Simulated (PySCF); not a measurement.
# C4H12BN: a tour of settings, part 3 of 3

PySCF 2.14.0. Atoms count from 0. The steps go on from the part before.

## (5) TDDFT and polarisability: revPBE/MINI

What the job is given:

```
{"job": {"kind": "uv", "xc": "revPBE", "basis": "MINI", "nstates": 3, "ntriplets": 0, "tda": true}, "charge": 0, "multiplicity": 1}
B     -1.284782     1.507122    -0.215477
N     -0.566952     0.103803     0.267847
C     -1.483762    -1.029090     0.182142
C      0.654151    -0.149185    -0.460040
C      1.704980    -1.043192     0.130305
C      1.939729     0.436393     0.023439
H     -2.220525     1.649020     0.510491
H     -1.597220     1.348164    -1.353973
H     -0.460998     2.356128    -0.073109
H     -0.336562     0.271604     1.243578
H     -2.371948    -0.816296     0.771931
H     -1.787634    -1.152220    -0.855651
H     -1.018729    -1.954166     0.533669
H      0.475299    -0.185636    -1.526725
H      1.532020    -1.455658     1.113974
H      2.250206    -1.705435    -0.524040
H      2.643349     0.800291    -0.708357
H      1.920617     1.024671     0.928341
```

Method: TDA revPBE/MINI, vertical, gas phase, core orbitals frozen in the response.

What it wrote:

```text
coarse grid: 13936 points
cycle   1  E = -237.0973567850  dE =  7.179e-01  |g| = 1.996e-01  |ddm| = 6.028e+00
cycle   2  E = -237.1015598018  dE = -4.203e-03  |g| = 2.085e-01  |ddm| = 7.882e-01
cycle   3  E = -237.1145900959  dE = -1.303e-02  |g| = 5.644e-02  |ddm| = 3.993e-01
cycle   4  E = -237.1155248525  dE = -9.348e-04  |g| = 1.046e-02  |ddm| = 1.009e-01
cycle   5  E = -237.1155586136  dE = -3.376e-05  |g| = 3.119e-03  |ddm| = 2.168e-02
cycle   6  E = -237.1155616085  dE = -2.995e-06  |g| = 5.815e-04  |ddm| = 5.750e-03
final grid: 131496 points
cycle   7  E = -237.1105395831  dE = -1.590e-05  |g| = 8.310e-03  |ddm| = 3.563e-02
cycle   8  E = -237.1105345762  dE =  5.007e-06  |g| = 9.287e-03  |ddm| = 3.179e-02
cycle   9  E = -237.1105631131  dE = -2.854e-05  |g| = 1.378e-03  |ddm| = 1.695e-02
cycle  10  E = -237.1105636479  dE = -5.348e-07  |g| = 1.182e-04  |ddm| = 2.056e-03
cycle  11  E = -237.1105636528  dE = -4.846e-09  |g| = 2.377e-05  |ddm| = 2.561e-04
cycle  12  E = -237.1105636530  dE = -2.022e-10  |g| = 4.598e-06  |ddm| = 4.915e-05
converged SCF energy = -237.1105636530

Static polarisability (au): isotropic 42.976, principal 38.626 43.013 47.289

Singlet excitations
state   eV       nm        f      main configurations
  1   8.4810    146.2   0.00231   H->L 0.99
  2   8.5464    145.1   0.01097   H-1->L 0.98
  3   8.9356    138.8   0.00602   H->L+1 0.97
```

It took 5.4 s on 1 thread of Arm Neoverse V1, shared host; peak memory 0.37 GiB.

Frontier orbitals and where they lie:

```csv
orbital,eV,atoms
HOMO−3,-10.69,"C5 45 %, C3 23 %, C4 19 %"
HOMO−2,-9.80,"N1 27 %, B0 20 %, C4 14 %"
HOMO−1,-8.14,"B0 50 %, H7 26 %, H6 21 %"
HOMO,-8.09,"B0 50 %, H8 31 %, H6 10 %"
LUMO,0.37,"C5 32 %, C4 29 %, C3 28 %"
LUMO+1,0.81,"C3 19 %, N1 18 %, H14 9 %"
LUMO+2,1.55,"H9 35 %, N1 32 %, C2 11 %"
```

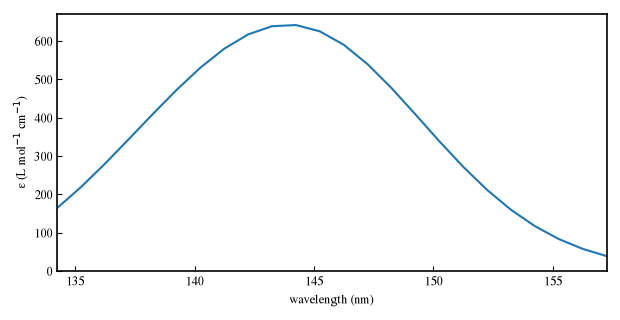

Absorption spectrum: each of the 3 states is a Gaussian band of 0.4 eV half-width at 1/e. Beyond the last state computed it falls off for lack of states.

Ground-state properties from the same run:

```csv
property,computed
dipole moment (D),6.10
polarisability (Å³),6.37
HOMO–LUMO gap (eV),8.46
−ε(HOMO) (eV),8.09
```

## (6) Nuclear shieldings: PBE0/pcSseg-1

Settings changed since step 5:

```diff
@@ -1,2 +1,2 @@
-{"job": {"kind": "uv", "xc": "revPBE", "basis": "MINI", "nstates": 3, "ntriplets": 0, "tda": true}, "charge": 0, "multiplicity": 1}
+{"job": {"kind": "nmr", "xc": "PBE0", "basis": "pcSseg-1", "pop": false, "scf": {"level_shift": 0.2}}, "charge": 0, "multiplicity": 1}
 B     -1.284782     1.507122    -0.215477
```

Method: GIAO PBE0/pcSseg-1 NMR shielding, non-relativistic, gas phase.

What it wrote:

```text
final grid: 131496 points
cycle   1  E = -238.8380185413  dE =  6.531e-01  |g| = 3.562e-01  |ddm| = 3.443e+00
cycle   2  E = -238.8694493161  dE = -3.143e-02  |g| = 2.110e-01  |ddm| = 5.705e-01
cycle   3  E = -238.8789800767  dE = -9.531e-03  |g| = 4.385e-02  |ddm| = 1.572e-01
cycle   4  E = -238.8794212627  dE = -4.412e-04  |g| = 1.518e-02  |ddm| = 5.378e-02
cycle   5  E = -238.8794761430  dE = -5.488e-05  |g| = 3.251e-03  |ddm| = 1.423e-02
cycle   6  E = -238.8794792063  dE = -3.063e-06  |g| = 1.248e-03  |ddm| = 4.799e-03
cycle   7  E = -238.8794796582  dE = -4.518e-07  |g| = 1.953e-04  |ddm| = 1.728e-03
cycle   8  E = -238.8794796808  dE = -2.261e-08  |g| = 6.744e-05  |ddm| = 7.164e-04
cycle   9  E = -238.8794796836  dE = -2.842e-09  |g| = 2.737e-05  |ddm| = 2.666e-04
cycle  10  E = -238.8794796840  dE = -4.119e-10  |g| = 7.681e-06  |ddm| = 9.358e-05
level shift removed, Fock matrix diagonalised once more
converged SCF energy = -238.8794796840

GIAO shielding tensors (ppm)
atom      isotropic    diamagn.    paramagn.     s11        s22        s33       span
  0 B      119.841     189.529     -69.689     99.838    103.859    155.824     55.986
  1 N      196.896     320.290    -123.395    159.832    199.371    231.484     71.653
  2 C      143.589     247.311    -103.722    115.380    128.611    186.776     71.396
  3 C      147.792     247.565     -99.773    106.925    126.438    210.013    103.088
  4 C      179.232     254.435     -75.203    148.109    175.904    213.684     65.576
  5 C      177.017     253.362     -76.345    146.204    175.513    209.335     63.131
  6 H       29.781      31.247      -1.466     26.654     27.478     35.211      8.558
  7 H       29.802      31.314      -1.513     26.891     27.570     34.944      8.053
  8 H       29.532      31.471      -1.939     25.769     27.684     35.144      9.375
  9 H       30.394      35.111      -4.717     24.965     27.671     38.547     13.582
 10 H       28.880      29.388      -0.508     24.163     26.737     35.739     11.576
 11 H       29.111      30.072      -0.961     25.949     26.872     34.512      8.562
 12 H       29.278      30.534      -1.256     24.158     28.243     35.433     11.275
 13 H       29.658      32.229      -2.571     23.855     28.484     36.634     12.779
 14 H       31.536      32.241      -0.705     26.684     28.663     39.260     12.577
 15 H       31.125      30.674       0.451     25.505     26.389     41.482     15.978
 16 H       30.786      30.488       0.298     25.375     26.024     40.959     15.583
 17 H       31.150      31.977      -0.827     26.227     28.352     38.871     12.644
```

It took 18 s on 1 thread of Arm Neoverse V1, shared host; peak memory 0.72 GiB.

In short: δ C2 43.3, C3 39.1, C5 9.9, C4 7.7, H10 2.63, H13 2.06 ppm (means over like atoms).

## (7) Side by side: spin-spin couplings

Couplings (Hz), each a mean over the pairs like the one named, with basis size and wall time:

```csv
run,C3–H13,C5–H16,C5–H17,C4–H15,C4–H14,C2–H10,B0–H6,functions,time
X3LYP/6-31G*,187.2,175.1,173.2,172.2,169.4,152.1,119.5,108,17 s
PBE/IGLO-II,165.1,149.4,144.8,146.8,141.5,122.5,90.8,204,36 s
```

## (8) Run by run: NMR shifts

Shifts (ppm) of some atoms, chosen among heavy atoms and hydrogens apart, means over like atoms, with basis size and wall time:

```csv
run,C3,C5,C4,H6,H9,B0,N1,functions,time
mPW1PW91/pcSseg-1,39.0,10.0,7.8,1.98,1.32,-19.4,69.9,162,30 s
PBE0/pcSseg-1,39.1,9.9,7.7,2.01,1.32,-19.8,70.8,162,18 s
```

## (9) Results

The summary covers parts 1 to 3.

| quantity | value |
| --- | --- |
| largest coupling of the table (X3LYP/6-31G*) | 1J(C,H) C3–H13, 187.2 Hz |
| 13C shifts against TMS (mPW1PW91/pcSseg-1) | 43.3, 39.0, 10.0, 7.8 ppm |
| 1H shifts against TMS (mPW1PW91/pcSseg-1, means over atoms taken as alike) | 2.63, 2.06, 1.98, 1.32, 0.93, 0.59, 0.57, 0.19 ppm |
| 11B shifts against BF3·OEt2 (mPW1PW91/pcSseg-1) | -19.4 ppm |
| 15N shifts against NH3 (mPW1PW91/pcSseg-1) | 69.9 ppm |
| lowest singlet (revPBE/MINI) | 8.48 eV (146 nm), f = 0.002 |
| brightest single state of those computed | state 2, 8.55 eV, f = 0.011 |
| range of J(C3,H13), mean over like pairs | 165.1 to 187.2 Hz |
| range of the shift of N1 | 69.9 to 70.8 ppm |
| property runs in this session | 5, of which 0 failed and 1 gave unsound results |

In words: Single values in the summary come from the first run of each kind that ended normally (X3LYP/6-31G*; mPW1PW91/pcSseg-1; revPBE/MINI), which need not be the best level. A minimal basis gives no usable values, so read them as a test of settings alone. Of the pairs tabulated at X3LYP/6-31G*, C3–H13 couples most strongly (187.2 Hz; Fermi contact 186.1 Hz). Couplings across rotatable bonds belong to this one conformer; where others are populated, the observed values are averages. H10, H11, H12 (mean) (hydrogen on a methyl carbon bonded to N) lies farthest downfield among hydrogen, at 2.63 ppm; its carbon carries N, hence the downfield position. States above −ε(HOMO) lie where TDDFT describes them poorly and they hang on the basis; the brightest is among them. The basis of revPBE/MINI has no diffuse functions, so Rydberg states are missing and the high states are unreliable. The coupling C3–H13, as a mean over pairs of its kind, runs from 165.1 Hz (PBE/IGLO-II) to 187.2 Hz (X3LYP/6-31G*). Across the 2 runs the shift of N1 moves most, between 69.9 (mPW1PW91/pcSseg-1) and 70.8 ppm (PBE0/pcSseg-1). Couplings from bases without tight functions are rough.
